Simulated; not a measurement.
# Geometry relaxation, with input and output: SnH₃ClO

The run: geometry relaxation of SnH₃ClO. Method and program: RKS r2SCAN-D4/def2-SVP.

The input holds or restrains some coordinates. It belongs to a series of runs on one base structure; here: pulled along the bonds that form and break, towards end A. Figures and captions count atoms from 1; the log counts them from 0 in places.

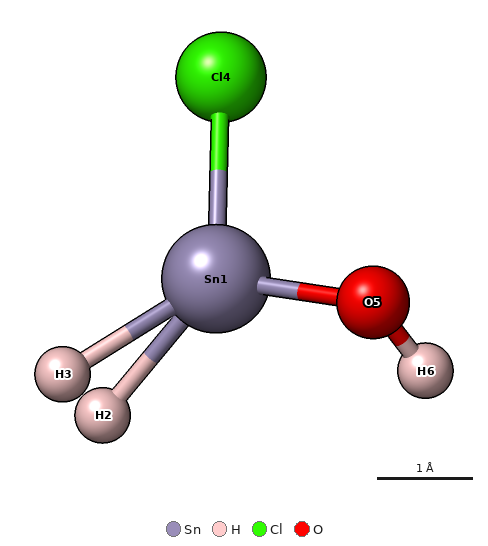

*The starting structure (ball-and-stick view, seen at a tilt; atoms are numbered from 1 in the order of the input). Sticks mark near contacts.*

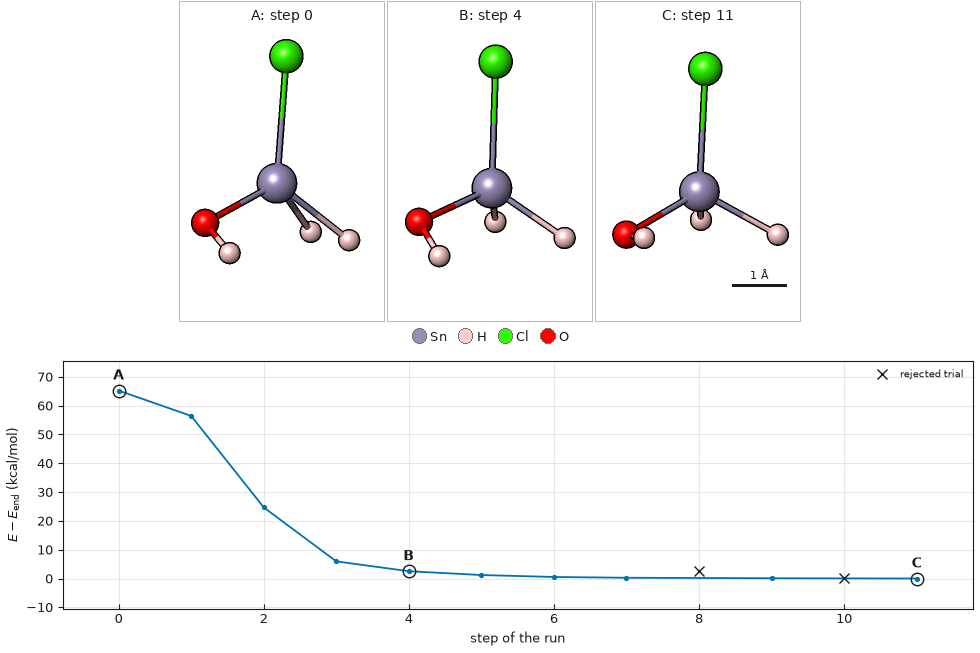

*Frames of the restrained relaxation (ball-and-stick view, seen at an oblique angle) above the curves, on which the letters mark them (the first geometry is step 0 here and step 1 in the log).*

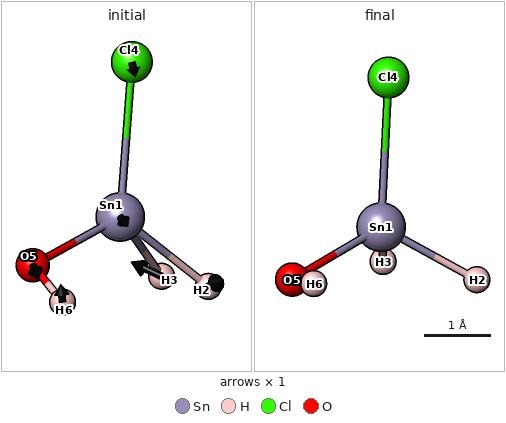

*Before (left) and after (right) the restrained relaxation, at one scale (ball-and-stick view, seen at an oblique angle). The black arrows give the displacements, at true length.*

After 11 geometry steps the energy has fallen by 65.2 kcal/mol. Largest force component: 5.8 eV/Å at the start, 2 eV/Å at the end. The line search rejected the trial steps at points 8, 10 (counted from 0) and went back. H3 moves most after the best rigid fit: 0.56 Å. By element the largest moves are H 0.56 Å, O 0.29 Å, Cl 0.24 Å, Sn 0.23 Å. Among the contacts that change: Sn1–H2 1.940 → 1.712 Å, Sn1–Cl4 2.408 → 2.345 Å, O5–H6 1.010 → 0.969 Å, Sn1–O5 1.959 → 1.977 Å. Among the angles that change: H2–Sn1–H3 30.2° → 69.1°, H3–Sn1–O5 123.9° → 117.1°, H2–Sn1–Cl4 123.9° → 117.4°. (Atoms are counted from 1 in the order of the input.)

These pictures come from the run below.

**Input**
```yaml
crystal:
  periodic: [false, false, false]
  atoms:
    - { symbol: Sn, position_ang: [0.0, 0.0, 0.0] }
    - { symbol: H, position_ang: [1.2376, 0.0, 1.4939] }
    - { symbol: H, position_ang: [1.8209, 0.0, 0.6694] }
    - { symbol: Cl, position_ang: [-1.1351, 1.9666, -0.8025] }
    - { symbol: O, position_ang: [-0.9232, -1.5994, -0.6527] }
    - { symbol: H, position_ang: [-1.3778, -2.065, 0.1197] }
basis:
  gaussian: { orbitals: def2-SVP }
hamiltonian:
  xc: r2scan
  dispersion: d4
relax:
  f_tol: 0.15
  max_steps: 25
  restrain:
    - { distance: [1, 2], at: 1.86, k: 30.0 }
    - { distance: [0, 1], at: 1.74, k: 30.0 }
    - { distance: [0, 2], at: 1.74, k: 30.0 }
```

Launched with:
```bash
dft run input.yaml --threads 2 --pin off --max-ram 3072MiB --backend cpu --events-out ev --progress --plain --runs-dir out
```

**What the program printed**
```
The last accepted step is kept in [file] (removed where the run ends without a failure and the disk answers)
Engine: dft, x86_64-unknown-linux-gnu
Functional definition: r2SCAN
  parameter k0 = 0.174
  parameter k1 = 0.065
  parameter a1 = 4.9479
  exchange = r2scan_x(k0 = k0, k1 = k1, a1 = a1)
  correlation = r2scan_c
803 factors; their error is unknown
mean field evaluation 1: about -20434.5880 eV, gradient 5.9e1 eV
mean field evaluation 2: about -20303.4108 eV, gradient 1.9e2 eV
mean field evaluation 4: about -20438.9642 eV, gradient 2.9e1 eV
mean field evaluation 8: about -20441.6308 eV, gradient 3.6e0 eV
mean field evaluation 16: about -20441.6975 eV, gradient 6.9e-2 eV
mean field evaluation 32: about -20441.6662 eV, gradient 1.7e0 eV
mean field -20441.69751828 eV, -751.2185279165 hartree, gradient 1.2e-5 eV, S^2 0.000000; 3 other end points of the search recorded, 0 dependent functions left out
the calculation of the forces begins
reference -20441.69752846 eV, -751.2185282906 hartree; 25, 25 occupied and 48, 48 virtual orbitals, 803 factors
relax step   1: F+E_penalty+E_count = -20441.72369354 eV  Δ(F+E_penalty+E_count) = +0.000e0 eV  max|allowed force component| = 5.804e0 eV/Å  E_restraint = 12.03821292 eV  max|allowed force component, restraints' pulls added| = 1.708e1 eV/Å  Δτ_max = 0.0000 Å  (113 SCF iters, accepted)
  distance H 1 - H 2 = 1.0100 Å
  distance Sn 0 - H 1 = 1.9399 Å
  distance Sn 0 - H 2 = 1.9400 Å
these checks for a lower state are left out or cut short: starts, cluster_reference, orbital_swaps, neighbouring_geometries, increment
803 factors; their error is unknown
mean field -20442.07994471 eV, -751.2325818286 hartree, gradient 1.3e-5 eV, S^2 0.000000; 1 other end points of the search recorded, 0 dependent functions left out
[... from here on the field's lines of each further geometry are left out, up to the last ...]
relax step   2: F+E_penalty+E_count = -20442.10571732 eV  Δ(F+E_penalty+E_count) = -3.820e-1 eV  max|allowed force component| = 3.049e0 eV/Å  E_restraint = 4.14745170 eV  max|allowed force component, restraints' pulls added| = 1.577e1 eV/Å  Δτ_max = 0.1950 Å  (50 SCF iters, accepted)
relax step   3: F+E_penalty+E_count = -20443.48251735 eV  Δ(F+E_penalty+E_count) = -1.377e0 eV  max|allowed force component| = 2.580e0 eV/Å  E_restraint = 0.30283475 eV  max|allowed force component, restraints' pulls added| = 5.681e0 eV/Å  Δτ_max = 0.1952 Å  (36 SCF iters, accepted)
relax step   4: F+E_penalty+E_count = -20444.29510508 eV  Δ(F+E_penalty+E_count) = -8.126e-1 eV  max|allowed force component| = 1.894e0 eV/Å  E_restraint = 0.15020883 eV  max|allowed force component, restraints' pulls added| = 2.696e0 eV/Å  Δτ_max = 0.1909 Å  (31 SCF iters, accepted)
relax step   5: F+E_penalty+E_count = -20444.44297443 eV  Δ(F+E_penalty+E_count) = -1.479e-1 eV  max|allowed force component| = 1.958e0 eV/Å  E_restraint = 0.24672396 eV  max|allowed force component, restraints' pulls added| = 2.988e0 eV/Å  Δτ_max = 0.1648 Å  (29 SCF iters, accepted)
relax step   6: F+E_penalty+E_count = -20444.50063539 eV  Δ(F+E_penalty+E_count) = -5.766e-2 eV  max|allowed force component| = 1.931e0 eV/Å  E_restraint = 0.10471210 eV  max|allowed force component, restraints' pulls added| = 3.946e-1 eV/Å  Δτ_max = 0.1334 Å  (34 SCF iters, accepted)
relax step   7: F+E_penalty+E_count = -20444.52974212 eV  Δ(F+E_penalty+E_count) = -2.911e-2 eV  max|allowed force component| = 1.958e0 eV/Å  E_restraint = 0.11500499 eV  max|allowed force component, restraints' pulls added| = 2.841e-1 eV/Å  Δτ_max = 0.1002 Å  (30 SCF iters, accepted)
relax step   8: F+E_penalty+E_count = -20444.54173865 eV  Δ(F+E_penalty+E_count) = -1.200e-2 eV  max|allowed force component| = 1.954e0 eV/Å  E_restraint = 0.12110279 eV  max|allowed force component, restraints' pulls added| = 2.901e-1 eV/Å  Δτ_max = 0.0593 Å  (29 SCF iters, accepted)
relax step   9: F+E_penalty+E_count = -20444.44196382 eV  Δ(F+E_penalty+E_count) = +9.977e-2 eV  max|allowed force component| = 2.500e0 eV/Å  E_restraint = 0.12088499 eV  max|allowed force component, restraints' pulls added| = 2.500e0 eV/Å  Δτ_max = 0.1952 Å  (32 SCF iters, rejected (line search))
relax step  10: F+E_penalty+E_count = -20444.54885284 eV  Δ(F+E_penalty+E_count) = -7.114e-3 eV  max|allowed force component| = 1.958e0 eV/Å  E_restraint = 0.11927211 eV  max|allowed force component, restraints' pulls added| = 8.378e-2 eV/Å  Δτ_max = 0.0976 Å  (28 SCF iters, accepted)
relax step  11: F+E_penalty+E_count = -20444.54911960 eV  Δ(F+E_penalty+E_count) = -2.668e-4 eV  max|allowed force component| = 1.965e0 eV/Å  E_restraint = 0.12224220 eV  max|allowed force component, restraints' pulls added| = 7.116e-1 eV/Å  Δτ_max = 0.0977 Å  (29 SCF iters, rejected (line search))
the calculation of the forces begins
reference -20444.52715970 eV, -751.3225153207 hartree; 25, 25 occupied and 48, 48 virtual orbitals, 803 factors
relax step  12: F+E_penalty+E_count = -20444.55286918 eV  Δ(F+E_penalty+E_count) = -4.016e-3 eV  max|allowed force component| = 1.968e0 eV/Å  E_restraint = 0.12096156 eV  max|allowed force component, restraints' pulls added| = 6.763e-2 eV/Å  Δτ_max = 0.0476 Å  (29 SCF iters, accepted)
  distance H 1 - H 2 = 1.9393 Å
  distance Sn 0 - H 1 = 1.7117 Å
  distance Sn 0 - H 2 = 1.7089 Å
803 factors; their error is unknown
mean field evaluation 128: about -20444.5477 eV, gradient 6.9e-2 eV
mean field -20444.52714935 eV, -751.3225149404 hartree, gradient 7.6e-6 eV, S^2 0.000000; 1 other end points of the search recorded, 0 dependent functions left out
the calculation of the forces begins
reference -20444.52715970 eV, -751.3225153207 hartree; 25, 25 occupied and 48, 48 virtual orbitals, 803 factors
Total energy: -20444.55287953 eV, -751.3234605070 hartree
Atom 0 at     0.175317    -0.036776     0.151210 Å, force     1.185392     0.057618     0.716110 eV/Å
Atom 1 at     0.819310     0.074505     1.733246 Å, force    -1.601570     0.010943     1.220084 eV/Å
Atom 2 at     1.882915     0.016187     0.112643 Å, force     0.370016    -0.084367    -1.967504 eV/Å
Atom 3 at    -1.050233     1.795440    -0.647453 Å, force     0.021537    -0.012467     0.010187 eV/Å
Atom 4 at    -0.690447    -1.690239    -0.501752 Å, force     0.044729     0.015751     0.037841 eV/Å
Atom 5 at    -1.514462    -1.856918    -0.020095 Å, force    -0.020104     0.012522    -0.016719 eV/Å
Dipole moment:    -0.074368    -0.173167     0.279649 e Å
```

**Trajectory as extended XYZ (Å, eV, eV/Å), 12 frames, from step=1 to step=12**
```
6
Properties=species:S:1:pos:R:3:forces:R:3 step=1 energy=-20441.72369
Sn    0.0000    0.0000    0.0000   -3.4693   1.0018  -3.6870
H     1.2376    0.0000    1.4939    5.7473  -0.1075  -1.2919
H     1.8209    0.0000    0.6694   -0.1495  -0.0484   5.8042
Cl   -1.1351    1.9666   -0.8025   -0.8213   1.0499  -0.4297
O    -0.9232   -1.5994   -0.6527   -1.9655  -2.2663   1.1084
H    -1.3778   -2.0650    0.1197    0.6583   0.3704  -1.5040
6
Properties=species:S:1:pos:R:3:forces:R:3 step=2 energy=-20442.10572
Sn    0.0768    0.0071    0.0243    2.0771   0.4302   1.0603
H     1.1083   -0.0034    1.6398   -2.8724   0.0142   0.9235
H     1.9070   -0.0016    0.5038   -0.5102   0.0763  -3.0491
Cl   -1.1517    1.9871   -0.8101    0.8178  -1.1560   0.6830
O    -0.9397   -1.6121   -0.6398    0.2094   0.1941   0.7766
H    -1.3782   -2.0748    0.1099    0.2783   0.4411  -0.3944
6
Properties=species:S:1:pos:R:3:forces:R:3 step=3 energy=-20443.48252
Sn    0.1756    0.0081    0.0965    0.2056  -0.0672   0.5682
H     0.9374   -0.0027    1.7322   -2.3573   0.0514   0.7698
H     1.9401    0.0009    0.3114    0.0025   0.0508  -2.5798
Cl   -1.1309    1.9592   -0.7937    1.0707  -1.3334   0.7128
O    -0.9261   -1.5978   -0.6242    0.9104   0.9936   0.5662
H    -1.3737   -2.0654    0.1056    0.1680   0.3048  -0.0371
6
Properties=species:S:1:pos:R:3:forces:R:3 step=4 energy=-20444.29511
Sn    0.1034    0.0086    0.1724    0.9697   0.0623   0.0078
H     0.8155    0.0323    1.7775   -1.8544   0.0446   0.7600
H     1.8722   -0.0223    0.1344   -0.2832   0.0112  -1.8943
Cl   -0.9949    1.9870   -0.7620    0.5929  -1.0693   0.5861
O    -0.9065   -1.5867   -0.6120    0.6108   0.8788   0.5457
H    -1.2673   -2.1166    0.1174   -0.0356   0.0724  -0.0054
6
Properties=species:S:1:pos:R:3:forces:R:3 step=5 energy=-20444.44297
Sn    0.2119    0.0390    0.1194   -0.7976  -0.3517  -0.5036
H     0.7094   -0.0642    1.6963   -1.3398   0.1011   1.9023
H     1.9028   -0.0028    0.1618    0.7379   0.1176  -1.9579
Cl   -1.0333    1.9143   -0.7465    0.6532  -0.6714   0.4074
O    -0.8964   -1.5186   -0.5655    0.3645   0.1853   0.5768
H    -1.2720   -2.0656    0.1624    0.3817   0.6191  -0.4249
6
Properties=species:S:1:pos:R:3:forces:R:3 step=6 energy=-20444.50064
Sn    0.1200    0.0024    0.1263    1.4994   0.2910   0.7294
H     0.7457   -0.0324    1.7217   -1.6493   0.0560   1.1779
H     1.8326   -0.0051    0.1216    0.4000   0.0842  -1.9307
Cl   -0.9895    1.8919   -0.7095    0.0430  -0.0743   0.0960
O    -0.7851   -1.5908   -0.5799   -0.1070  -0.1874  -0.0476
H    -1.3013   -1.9640    0.1476   -0.1862  -0.1695  -0.0249
6
Properties=species:S:1:pos:R:3:forces:R:3 step=7 energy=-20444.52974
Sn    0.1464   -0.0073    0.1140    1.2611  -0.0056   0.8545
H     0.7547   -0.0036    1.7147   -1.6088   0.0352   1.1819
H     1.8570    0.0279    0.1212    0.3953   0.0050  -1.9585
Cl   -0.9905    1.8772   -0.6795   -0.0163  -0.0116   0.0121
O    -0.7548   -1.6347   -0.5450    0.1975   0.0364  -0.2841
H    -1.3905   -1.9572    0.1024   -0.2288  -0.0595   0.1940
6
Properties=species:S:1:pos:R:3:forces:R:3 step=8 energy=-20444.54174
Sn    0.1503   -0.0237    0.1222    1.2640   0.0511   0.8210
H     0.7677    0.0303    1.7163   -1.5938   0.0021   1.2112
H     1.8581    0.0329    0.1131    0.4057  -0.0512  -1.9538
Cl   -0.9898    1.8636   -0.6589   -0.0496  -0.0047  -0.0178
O    -0.7309   -1.6647   -0.5319    0.2637   0.0724  -0.2699
H    -1.4330   -1.9361    0.0669   -0.2901  -0.0695   0.2093
6
Properties=species:S:1:pos:R:3:forces:R:3 step=9 energy=-20444.44196 accepted=F
Sn    0.1710   -0.0580    0.1405    1.3448   0.1132   0.8865
H     0.8148    0.1093    1.7225   -1.6001  -0.0683   1.1742
H     1.8735    0.0490    0.0982    0.4113  -0.1568  -1.9537
Cl   -1.0094    1.8150   -0.6085   -0.1283   0.0252  -0.0959
O    -0.6479   -1.7488   -0.4846   -2.4998  -0.2256   1.1814
H    -1.5795   -1.8643   -0.0404    2.4722   0.3123  -1.1924
6
Properties=species:S:1:pos:R:3:forces:R:3 step=10 energy=-20444.54885
Sn    0.1637   -0.0367    0.1446    1.2270   0.0752   0.7419
H     0.8054    0.0631    1.7291   -1.6052  -0.0102   1.2089
H     1.8707    0.0318    0.1095    0.3801  -0.0908  -1.9581
Cl   -1.0193    1.8232   -0.6498   -0.0194  -0.0208   0.0021
O    -0.7019   -1.6884   -0.5134   -0.0625  -0.0014   0.0838
H    -1.4962   -1.8908    0.0078    0.0800   0.0480  -0.0786
6
Properties=species:S:1:pos:R:3:forces:R:3 step=11 energy=-20444.54912 accepted=F
Sn    0.1798   -0.0454    0.1576    1.1855   0.0925   0.7066
H     0.8327    0.0862    1.7356   -1.6018  -0.0012   1.2174
H     1.8861    0.0262    0.1074    0.3657  -0.1092  -1.9655
Cl   -1.0555    1.7846   -0.6393    0.0226  -0.0471   0.0142
O    -0.6708   -1.7143   -0.4819   -0.6836  -0.0390   0.3958
H    -1.5499   -1.8349   -0.0517    0.7116   0.1040  -0.3685
6
Properties=species:S:1:pos:R:3:forces:R:3 step=12 energy=-20444.55287
Sn    0.1753   -0.0368    0.1512    1.1854   0.0576   0.7161
H     0.8193    0.0745    1.7332   -1.6016   0.0109   1.2201
H     1.8829    0.0162    0.1126    0.3700  -0.0844  -1.9675
Cl   -1.0502    1.7954   -0.6475    0.0215  -0.0125   0.0102
O    -0.6904   -1.6902   -0.5018    0.0447   0.0158   0.0378
H    -1.5145   -1.8569   -0.0201   -0.0201   0.0125  -0.0167
```

**Key numbers**

- outcome: converged under the restraints of the input
- total energy: −20444.5529 eV
- mean-field energy: −20444.5272 eV
- largest force (length of the vector) at the end, held atoms and coordinates included: 2.013 eV/Å
- hardware: 2 threads of Intel Xeon (Granite Rapids), 32 GiB of memory available, shared host
- wall time: 15 s (CPU time 28 s)
- peak memory: 0.18 GiB
